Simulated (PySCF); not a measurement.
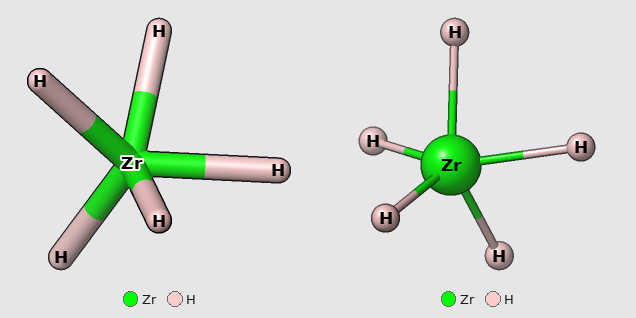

The same structure drawn twice, from different directions.

The species has charge −1 and is a spin singlet. Computed geometry: PBE0/def2-TZVPD with core potentials optimisation.

Identify the structure.

The species is ZrH5(-).

The search tried a few shapes and spins; others may lie lower.

Run time: the calculation behind this (6 atoms in its input) took 44 s of wall time on 2 threads of Arm Neoverse N1. The host was shared with other jobs, which can slow a run.
